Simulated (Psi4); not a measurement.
# Single-point calculation, with input and output: BF2

The run: single-point calculation of BF2, multiplicity 2, SMILES F[B]F. Method and program: r2SCAN/def2-TZVPP, UKS (Psi4 1.11).

The geometry comes from this level: PBE0-D4/def2-TZVP.

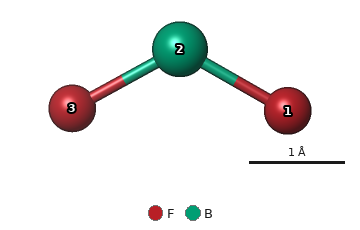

The structure (ball-and-stick view, seen at a tilt; atoms are numbered from 1 in the order of the input). Bond lengths as drawn: B–F 1.31 Å.

The input (job.py)
```python
import psi4

psi4.set_memory(1600000000)
psi4.set_num_threads(1)
psi4.set_output_file('bf2.out', False)

geom = psi4.geometry("""
0 2
F      0.513100    -1.044300     0.160000
B      0.279000     0.240500     0.181300
F     -0.802900     0.738900    -0.354600
symmetry c1
""")

psi4.set_options({
    'basis': 'def2-TZVPP',
    'reference': 'uks',
    'scf_type': 'df',
    'damping_percentage': 30,
})

E, wfn = psi4.energy('R2SCAN', return_wfn=True)
print(f'total energy {E:.8f} hartree = {E * 27.211386:.5f} eV')
for k, v in sorted(psi4.core.scalar_variables().items()):
    print(f'{k:45s} {v:18.10f}')
```

Run on 1 thread of INTEL XEON PLATINUM @ 2.30GHz (Emerald Rapids), 24 GiB of memory available, shared host.

Launch command:
```bash
python job.py
```

The program's output
```
Psi4 1.11 release

   => Loading Basis Set <=

    Name: DEF2-TZVPP
    Role: ORBITAL
    Keyword: BASIS

         ---------------------------------------------------------
                                   SCF
                              UKS Reference
                        1 Threads,   1525 MiB Core
         ---------------------------------------------------------

  ==> Geometry <==

    Molecular point group: c1
    Full point group: Cs

    Geometry (in Angstrom), charge = 0, multiplicity = 2:

       Center              X                  Y                   Z               Mass
    ------------   -----------------  -----------------  -----------------  -----------------
         F            0.587016332226    -0.985039904816    -0.000000000000    18.998403162730
         B            0.392063775423     0.306455755493    -0.000000000000    11.009305360000
         F           -0.814211733190     0.807453138041     0.000000000000    18.998403162730

  Running in c1 symmetry.

  Rotational constants: A =      4.79437  B =      0.34283  C =      0.31995 [cm^-1]
  Rotational constants: A = 143731.64409  B =  10277.70804  C =   9591.83227 [MHz]
  Nuclear repulsion =   55.302284297814481

  Charge       = 0
  Multiplicity = 2
  Electrons    = 23
  Nalpha       = 12
  Nbeta        = 11

  ==> Algorithm <==

  SCF Algorithm Type is DF.
  DIIS enabled.
  MOM disabled.
  Fractional occupation disabled.
  Guess Type is SAD.
  Energy threshold   = 1.00e-06
  Density threshold  = 1.00e-06
  Integral threshold = 1.00e-12

  ==> Primary Basis <==

  Basis Set: DEF2-TZVPP
    Blend: DEF2-TZVPP
    Number of shells: 33
    Number of basis functions: 93
    Number of Cartesian functions: 108
    Spherical Harmonics?: true
    Max angular momentum: 3

  ==> DFT Potential <==

   => LibXC <=

    Version 7.1.2

   => Composite Functional: R2SCAN <=

    r2SCAN Meta-GGA XC Functional  (0.1021/acs.jpclett.0c02405)

    Deriv               =              1
    GGA                 =           TRUE
    Meta                =           TRUE

    Exchange Hybrid     =          FALSE
    MP2 Hybrid          =          FALSE

   => Exchange Functionals <=

    1.0000   XC_MGGA_X_R2SCAN

   => Correlation Functionals <=

    1.0000   XC_MGGA_C_R2SCAN

   => LibXC Density Thresholds  <==

    XC_MGGA_C_R2SCAN:  1.00E-15
    XC_MGGA_X_R2SCAN:  1.00E-11

   => Molecular Quadrature <=

    Radial Scheme          =       TREUTLER
    Pruning Scheme         =           NONE
    Nuclear Scheme         =       TREUTLER

    Blocking Scheme        =         OCTREE
    BS radius alpha        =              1
    Pruning alpha          =              1
    Radial Points          =             75
    Spherical Points       =            302
    Total Points           =          66177
    Total Blocks           =            551
    Max Points             =            254
    Max Functions          =             91
    Weights Tolerance      =       1.00E-15

   => Loading Basis Set <=

    Name: (DEF2-TZVPP AUX)
    Role: JKFIT
    Keyword: DF_BASIS_SCF

  ==> Integral Setup <==

  DFHelper Memory: AOs need 0.017 GiB; user supplied 0.751 GiB.
  SCF_SUBTYPE=INCORE selected. In-core MEM_DF algorithm will be used.
  Using in-core AOs.

  ==> MemDFJK: Density-Fitted J/K Matrices <==

    J tasked:                   Yes
    K tasked:                    No
    wK tasked:                   No
    Memory [MiB]:               769
    Algorithm:                 Core
    Schwarz Cutoff:           1E-12
    Mask sparsity (%):       1.1100
    Fitting Condition:        1E-10

   => Auxiliary Basis Set <=

  Basis Set: (DEF2-TZVPP AUX)
    Blend: DEF2-UNIVERSAL-JKFIT
    Number of shells: 75
    Number of basis functions: 229
    Number of Cartesian functions: 275
    Spherical Harmonics?: true
    Max angular momentum: 4

  Cached 100.0% of DFT collocation blocks in 0.366 [GiB].

  Minimum eigenvalue in the overlap matrix is 1.0526131179E-03.
  Reciprocal condition number of the overlap matrix is 2.1364259275E-04.
    Using symmetric orthogonalization.

  ==> Pre-Iterations <==

  SCF Guess: Superposition of Atomic Densities via on-the-fly atomic UHF (no occupation information).

   -------------------------
    Irrep   Nso     Nmo
   -------------------------
     A         93      93
   -------------------------
    Total      93      93
   -------------------------

  ==> Iterations <==

                           Total Energy        Delta E     RMS |[F,P]|

   @DF-UKS iter SAD:  -224.12001385551142   -2.24120e+02   0.00000e+00
   @DF-UKS iter   1:  -224.50364329051447   -3.83629e-01   5.45585e-03 DIIS/ADIIS
   @DF-UKS iter   2:  -224.40130273918399    1.02341e-01   8.46699e-03 DIIS/ADIIS/DAMP=30%
   @DF-UKS iter   3:  -223.74031361281840    6.60989e-01   7.56496e-04 DIIS/ADIIS/DAMP=30%
   @DF-UKS iter   4:  -224.44721426253784   -7.06901e-01   1.34066e-03 DIIS/ADIIS/DAMP=30%
   @DF-UKS iter   5:  -224.48098154998863   -3.37673e-02   5.84090e-04 DIIS/ADIIS/DAMP=30%
   @DF-UKS iter   6:  -224.50900472007592   -2.80232e-02   1.97549e-04 DIIS/ADIIS/DAMP=30%
   @DF-UKS iter   7:  -224.55679509462601   -4.77904e-02   1.57592e-04 DIIS/ADIIS/DAMP=30%
   @DF-UKS iter   8:  -224.56455478619461   -7.75969e-03   8.70470e-05 DIIS/DAMP=30%
   @DF-UKS iter   9:  -224.57123854681308   -6.68376e-03   6.25286e-05 DIIS/DAMP=30%
   @DF-UKS iter  10:  -224.57247755781233   -1.23901e-03   3.27133e-05 DIIS/DAMP=30%
   @DF-UKS iter  11:  -224.57457813771805   -2.10058e-03   2.03982e-05 DIIS/DAMP=30%
   @DF-UKS iter  12:  -224.57504964776012   -4.71510e-04   8.44811e-06 DIIS/DAMP=30%
   @DF-UKS iter  13:  -224.57602141907847   -9.71771e-04   5.45096e-06 DIIS/DAMP=30%
   @DF-UKS iter  14:  -224.57607095232052   -4.95332e-05   6.56216e-07 DIIS/DAMP=30%
   @DF-UKS iter  15:  -224.57655369869730   -4.82746e-04   1.25129e-06 DIIS/DAMP=30%
   @DF-UKS iter  16:  -224.57656231588794   -8.61719e-06   5.73317e-07 DIIS/DAMP=30%
   @DF-UKS iter  17:  -224.57659491784040   -3.26020e-05   2.44710e-07 DIIS/DAMP=30%
   @DF-UKS iter  18:  -224.57662920314857   -3.42853e-05   2.35245e-07 DIIS/DAMP=30%
   @DF-UKS iter  19:  -224.57663282034244   -3.61719e-06   1.62420e-07 DIIS/DAMP=30%
   @DF-UKS iter  20:  -224.57663009174411    2.72860e-06   4.82855e-08 DIIS/DAMP=30%
   @DF-UKS iter  21:  -224.57663789034234   -7.79860e-06   3.32783e-08 DIIS/DAMP=30%
   @DF-UKS iter  22:  -224.57663983114944   -1.94081e-06   1.80562e-08 DIIS/DAMP=30%
   @DF-UKS iter  23:  -224.57664001611244   -1.84963e-07   7.04071e-10 DIIS/DAMP=30%
  Energy and wave function converged.

  ==> Post-Iterations <==

   Electrons on quadrature grid:
      Nalpha   =   11.9999993467 ; deviation = -6.533e-07
      Nbeta    =   10.9999996615 ; deviation = -3.385e-07
      Ntotal   =   22.9999990081 ; deviation = -9.918e-07

   @Spin Contamination Metric:   2.770349376E-03
   @S^2 Expected:                7.500000000E-01
   @S^2 Observed:                7.527703494E-01
   @S   Expected:                5.000000000E-01
   @S   Observed:                5.000000000E-01

    Orbital Energies [Eh]
    ---------------------

    Alpha Occupied:

       1A    -24.531612     2A    -24.531596     3A     -6.764737
       4A     -1.226320     5A     -1.201626     6A     -0.563042
       7A     -0.522663     8A     -0.476350     9A     -0.475414
      10A     -0.424264    11A     -0.409584    12A     -0.228577

    Alpha Virtual:

      13A     -0.057218    14A      0.066276    15A      0.092892
      16A      0.116788    17A      0.143882    18A      0.270846
      19A      0.313120    20A      0.411191    21A      0.424125
      22A      0.459278    23A      0.511061    24A      0.514690
      25A      0.631313    26A      0.644890    27A      0.680436
      28A      0.681306    29A      0.682713    30A      0.740107
      31A      0.790470    32A      0.807913    33A      0.866057
      34A      0.881435    35A      1.159409    36A      1.256199
      37A      1.515146    38A      1.567459    39A      1.576277
      40A      1.671008    41A      1.717230    42A      1.750824
      43A      1.774511    44A      1.791965    45A      1.836037
      46A      1.914319    47A      2.043690    48A      2.133813
      49A      2.232611    50A      2.386721    51A      2.389889
      52A      2.395196    53A      2.651986    54A      2.723777
      55A      2.771875    56A      2.820835    57A      2.878138
      58A      2.925832    59A      3.435954    60A      3.446568
      61A      3.527223    62A      3.727535    63A      3.904258
      64A      3.908546    65A      4.208872    66A      4.374890
      67A      6.910162    68A      6.912192    69A      6.925335
      70A      6.925642    71A      6.967394    72A      7.003914
      73A      7.056757    74A      7.059035    75A      7.113818
      76A      7.116407    77A      7.124909    78A      7.228711
      79A      7.386533    80A      7.394743    81A      8.326587
      82A      8.380361    83A      8.419197    84A      8.465402
      85A      8.787904    86A      8.875517    87A      8.894652
      88A      8.912825    89A      9.020186    90A      9.023398
      91A     14.646489    92A     57.054112    93A     57.224364

    Beta Occupied:

       1A    -24.528832     2A    -24.528816     3A     -6.752561
       4A     -1.221443     5A     -1.196612     6A     -0.555682
       7A     -0.514514     8A     -0.471873     9A     -0.456978
      10A     -0.423954    11A     -0.405051

    Beta Virtual:

      12A     -0.093512    13A      0.000997    14A      0.083194
      15A      0.105197    16A      0.129306    17A      0.147264
      18A      0.291857    19A      0.361975    20A      0.443460
      21A      0.447105    22A      0.467151    23A      0.521578
      24A      0.532285    25A      0.640880    26A      0.655884
      27A      0.682388    28A      0.687346    29A      0.689984
      30A      0.762948    31A      0.797482    32A      0.831097
      33A      0.904364    34A      0.924618    35A      1.170024
      36A      1.260343    37A      1.541732    38A      1.584911
      39A      1.595259    40A      1.722011    41A      1.732738
      42A      1.787565    43A      1.820960    44A      1.833962
      45A      1.885116    46A      1.949609    47A      2.100193
      48A      2.178487    49A      2.245256    50A      2.396835
      51A      2.430244    52A      2.432115    53A      2.659727
      54A      2.738608    55A      2.784633    56A      2.826542
      57A      2.892145    58A      2.934972    59A      3.449683
      60A      3.459131    61A      3.537334    62A      3.754702
      63A      3.917172    64A      3.917567    65A      4.221849
      66A      4.397133    67A      6.912033    68A      6.914302
      69A      6.931521    70A      6.931738    71A      6.978985
      72A      7.015361    73A      7.061401    74A      7.064706
      75A      7.125723    76A      7.125806    77A      7.136837
      78A      7.236115    79A      7.400675    80A      7.408992
      81A      8.334482    82A      8.385481    83A      8.429556
      84A      8.472424    85A      8.796251    86A      8.882850
      87A      8.909554    88A      8.923677    89A      9.034813
      90A      9.038972    91A     14.644367    92A     57.055406
      93A     57.225730

    Final Occupation by Irrep:
              A
    DOCC [    11 ]
    SOCC [     1 ]
    NA   [    12 ]
    NB   [    11 ]

  @DF-UKS Final Energy:  -224.57664001611244

   => Energetics <=

    Nuclear Repulsion Energy =             55.3022842978144809
    One-Electron Energy =                -421.2216049874301689
    Two-Electron Energy =                 166.2794403946531361
    DFT Exchange-Correlation Energy =     -24.9367597211498726
    Empirical Dispersion Energy =           0.0000000000000000
    VV10 Nonlocal Energy =                  0.0000000000000000
    Total Energy =                       -224.5766400161124352

  UHF NO Occupations:
  HONO-2 :   10  A 1.9994781
  HONO-1 :   11  A 1.9992479
  HONO-0 :   12  A 1.0000000
  LUNO+0 :   13  A 0.0007521
  LUNO+1 :   14  A 0.0005219
  LUNO+2 :   15  A 0.0000774
  LUNO+3 :   16  A 0.0000157

Computation Completed

Properties will be evaluated at   0.000000,   0.000000,   0.000000 [a0]

Properties computed using the SCF density matrix

 Multipole Moments:

 ------------------------------------------------------------------------------------
     Multipole            Electronic (a.u.)      Nuclear  (a.u.)        Total (a.u.)
 ------------------------------------------------------------------------------------

 L = 1.  Multiply by 2.5417464519 to convert [e a0] to [Debye]
 Dipole X            :          0.2317047           -0.1595680            0.0721368
 Dipole Y            :          0.1809986           -0.1247259            0.0562727
 Dipole Z            :         -0.0000000            0.0000000           -0.0000000
 Magnitude           :                                                    0.0914895

 ------------------------------------------------------------------------------------

	total time  =         10 seconds =       0.17 minutes
```

Standard output
```
total energy -224.57664002 hartree = -6111.04164 eV
CURRENT ENERGY                                   -224.5766400161
CURRENT REFERENCE ENERGY                         -224.5766400161
DD SOLVATION ENERGY                                 0.0000000000
DFT FUNCTIONAL TOTAL ENERGY                      -224.5766400161
DFT TOTAL ENERGY                                 -224.5766400161
DFT VV10 ENERGY                                     0.0000000000
DFT XC ENERGY                                     -24.9367597211
GRID ELECTRONS ALPHA                               11.9999993467
GRID ELECTRONS BETA                                10.9999996615
GRID ELECTRONS TOTAL                               22.9999990081
NUCLEAR REPULSION ENERGY                           55.3022842978
ONE-ELECTRON ENERGY                              -421.2216049874
PCM POLARIZATION ENERGY                             0.0000000000
PE ENERGY                                           0.0000000000
SCF ITERATION ENERGY                             -224.5766400161
SCF ITERATIONS                                     23.0000000000
SCF TOTAL ENERGY                                 -224.5766400161
TWO-ELECTRON ENERGY                               166.2794403947
XC GRID RADIAL POINTS                              75.0000000000
XC GRID SPHERICAL POINTS                          302.0000000000
XC GRID TOTAL POINTS                            66177.0000000000
```

Key numbers

```json
{"quantity": "outcome", "value": "converged"}
{"quantity": "total energy", "value": "−224.576640 hartree"}
{"quantity": "basis functions", "value": "93"}
{"quantity": "⟨S²⟩", "value": "0.753"}
{"quantity": "dipole moment", "value": "0.23 D"}
{"quantity": "wall time", "value": "12 s"}
{"quantity": "peak memory", "value": "0.59 GiB"}
```
